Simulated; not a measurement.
A series of calculations on TiSiNH8O2Cl

**1. Relaxation**

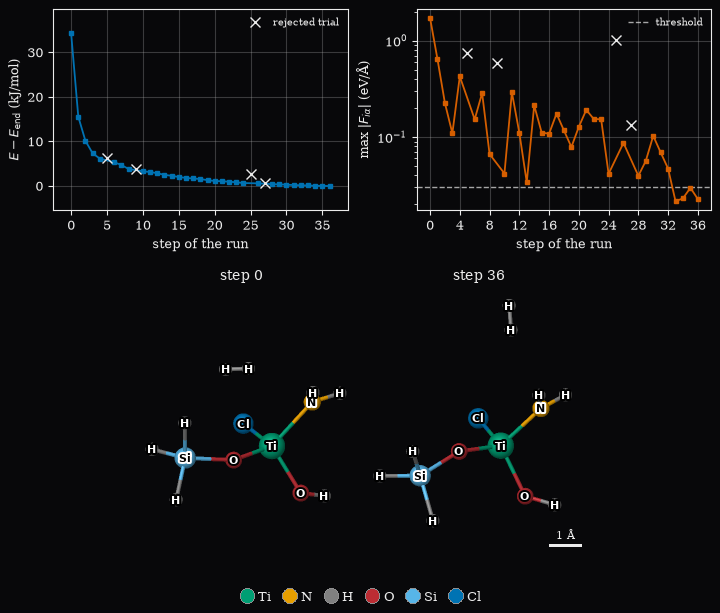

First and last geometry of a relaxation of TiSiNH₈O₂Cl, with the history of the run. A ball-and-stick model, seen at a tilt.

The run was meant to prepare an end point of a later path (reaction) calculation, from a guessed geometry; whether the relaxed structure still is that end point isn't judged here.

These are results of RKS PBE/def2-SVP, not measurements.

Input file:
```yaml
crystal:
  periodic: [false, false, false]
  atoms:
    - { symbol: Ti, position_ang: [-0.128654, -0.101394, 0.076755] }
    - { symbol: "N", position_ang: [-0.179759, 0.089865, 2.067949] }
    - { symbol: H, position_ang: [-0.995248, 0.413731, 2.600357] }
    - { symbol: H, position_ang: [0.666678, 0.168751, 2.642296] }
    - { symbol: O, position_ang: [1.541734, -0.354325, -0.50275] }
    - { symbol: Si, position_ang: [2.825856, -1.299454, -1.055536] }
    - { symbol: H, position_ang: [2.286529, -2.493194, -1.792201] }
    - { symbol: H, position_ang: [3.686344, -0.476005, -1.970303] }
    - { symbol: H, position_ang: [3.641316, -1.754927, 0.122928] }
    - { symbol: O, position_ang: [-0.744032, 1.396616, -0.679864] }
    - { symbol: H, position_ang: [-1.610616, 1.822019, -0.548779] }
    - { symbol: Cl, position_ang: [-1.555287, -1.70096, -0.552061] }
    - { symbol: H, position_ang: [0.885168, -2.521271, 1.326852] }
    - { symbol: H, position_ang: [0.584671, -2.020252, 1.753657] }
basis:
  gaussian: { orbitals: def2-SVP }
hamiltonian:
  xc: pbe
relax:
  f_tol: 0.03
  max_steps: 50
output:
  orbitals: {}
```

Run as
```bash
dft run input.yaml --threads 4 --pin off --max-ram 5120MiB --backend cpu --events-out ev --progress --plain --runs-dir out
```

Read the history and describe the run.

Answer. It converged. After 32 accepted moves (36 points after the start) the energy has fallen by 34.3 kJ/mol. The largest force component goes from 1.7 to 0.023 eV/Å. The line search rejected the trial steps at points 5, 9, 25, 27 of the run, counted from 0. The largest move after the best rigid fit is that of H13, 2.57 Å. Largest moves by element: H 2.57 Å, Si 0.57 Å, O 0.45 Å, N 0.34 Å, Ti 0.26 Å, Cl 0.18 Å. Near-neighbour distances that change, for instance: Ti1–H13 2.906 → 4.415 Å, Ti1–H14 2.646 → 3.654 Å, Ti1–N2 2.001 → 1.874 Å, H13–H14 0.724 → 0.771 Å. Among the angles between lasting bonds that change: N2–Ti1–O5 111.1° → 106.8°, Ti1–O5–Si6 153.8° → 157.8°, O10–Ti1–Cl12 105.1° → 108.5°. Among other motions, groups turn about Ti1–O5 by about 115°, O5–Si6 by about 110°, Ti1–O10 by about 55°. Cost: 50 s on 4 threads of Intel(R) Xeon(R) 6975P-C (Granite Rapids), with other jobs on the host, peak memory 0.26 GiB.

Limits of the set-up: the start holds two separate molecules, 2.3 Å apart at their closest, whose relative position is a soft coordinate and is computed without a dispersion correction.

**2. Relaxation**

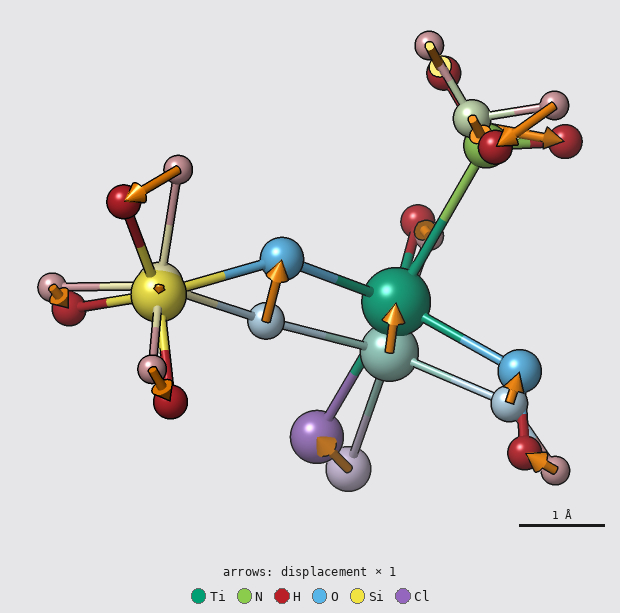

This is a relaxation of TiSiNH₈O₂Cl. The starting structure is drawn faded, the final one solid; orange arrows show the displacements, at their true length. The two geometries are superimposed by the best rigid fit.

Style: ball-and-stick. Shown at a tilt.

The run was meant to prepare an end point of a later path (reaction) calculation, from a guessed geometry; whether the relaxed structure still is that end point isn't judged here.

All numbers below come from RKS PBE/def2-SVP.

Input file:
```yaml
crystal:
  periodic: [false, false, false]
  atoms:
    - { symbol: Ti, position_ang: [-0.442787, -0.694293, -0.543871] }
    - { symbol: "N", position_ang: [0.604462, -0.135941, 2.481247] }
    - { symbol: H, position_ang: [0.2153, 0.614658, 3.067985] }
    - { symbol: H, position_ang: [1.305934, -0.62204, 3.055421] }
    - { symbol: O, position_ang: [1.273969, -1.097016, -0.771408] }
    - { symbol: Si, position_ang: [2.93747, -1.327155, -0.863599] }
    - { symbol: H, position_ang: [3.190858, -2.666542, -1.4981] }
    - { symbol: H, position_ang: [3.555299, -0.24554, -1.705844] }
    - { symbol: H, position_ang: [3.54322, -1.303728, 0.51181] }
    - { symbol: O, position_ang: [-0.887011, 1.025711, -0.402272] }
    - { symbol: H, position_ang: [-1.527506, 1.574123, -0.889672] }
    - { symbol: Cl, position_ang: [-1.656354, -1.630706, -2.128157] }
    - { symbol: H, position_ang: [-1.03188, -1.504577, 0.833632] }
    - { symbol: H, position_ang: [-0.176274, -0.817753, 2.342129] }
basis:
  gaussian: { orbitals: def2-SVP }
hamiltonian:
  xc: pbe
relax:
  f_tol: 0.03
  max_steps: 50
```

Launched with:
```bash
dft run input.yaml --threads 4 --pin off --max-ram 5120MiB --backend cpu --events-out ev --progress --plain --runs-dir out
```

Question: Describe the change and its energy.

Answer: The atom that moves furthest after the best rigid fit is H14 (1.11 Å). By element the largest moves are H 1.11 Å, O 0.84 Å, Cl 0.81 Å, Ti 0.64 Å, N 0.59 Å, Si 0.11 Å. Some distances before and after: Ti1–H4 4.002 → 2.810 Å, Ti1–H3 3.898 → 2.781 Å, Ti1–N2 3.250 → 2.253 Å, Ti1–H14 2.901 → 2.781 Å. New bonds form, among them: Ti1–N2 (3.25 → 2.25 Å). Bond angles that change, for instance: Ti1–O5–Si6 173.2° → 146.6°, Cl12–Ti1–H13 100.9° → 90.3°, Ti1–O10–H11 131.9° → 122.3°. Among other motions, groups turn about Ti1–O10 by about 25°. The energy falls by 16.3 kcal/mol in 26 accepted moves (27 points after the start). The largest force component goes from 0.44 to 0.025 eV/Å. The line search rejected the trial step at point 14 of the run, counted from 0.

**3. Path**

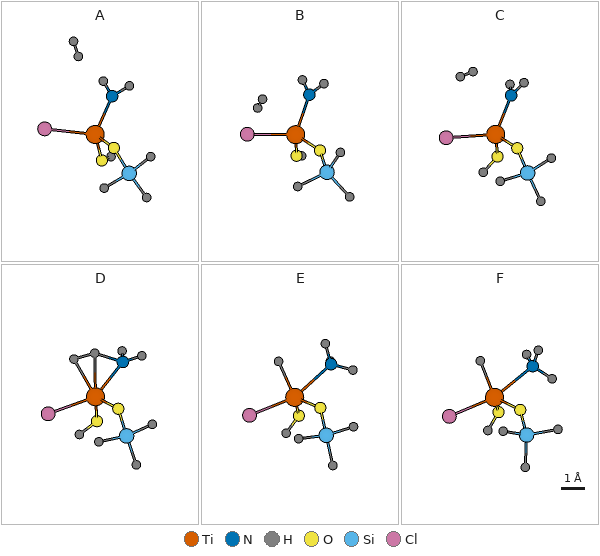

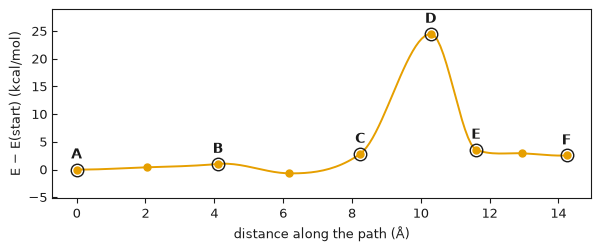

A search for the minimum-energy path of TiSiNH₈O₂Cl, made up at the start of TiSiNH₆O₂Cl and H2 by the nudged elastic band. Images are numbered from 0 (start) to 8 (end). Frames A to F are images 0, 2, 4, 5, 6, 8. Style: ball-and-stick. Shown from a free direction.

Computed with RKS PBE/def2-SVP. Run with 7 movable images; climbing image; force threshold 0.05 eV/Å; iteration limit 60; starting path through a guess of the saddle point.

### What happens along the path, and what is the barrier?

The path has more than one stage, and so few images may leave a stage unresolved. Breaking: H–H (0.77 → 2.61 Å). Forming: H–N (2.72 → 1.03 Å), H–Ti (4.42 → 1.72 Å). Forward barrier 24.5 kcal/mol, backward barrier 22.0 kcal/mol, with image 5 at the top; the reaction energy is +2.5 kcal/mol. Image 3 lies below both ends, at −0.7 kcal/mol, which points to an intermediate minimum that so few images don't resolve. The profile has 2 maxima (images 2, 5) with a dip at image 3 (−0.7 kcal/mol), so the process runs in steps. The band converged in 43 iterations. The largest component of the band force went from 190 to 0.047 eV/Å. The climbing image converged on the top of the path. Its vibrational analysis gives one imaginary mode (1038i cm⁻¹), as a transition state must have.

Limits of the set-up: the start holds two separate molecules, 2.7 Å apart at their closest, whose relative position is a soft coordinate and is computed without a dispersion correction.
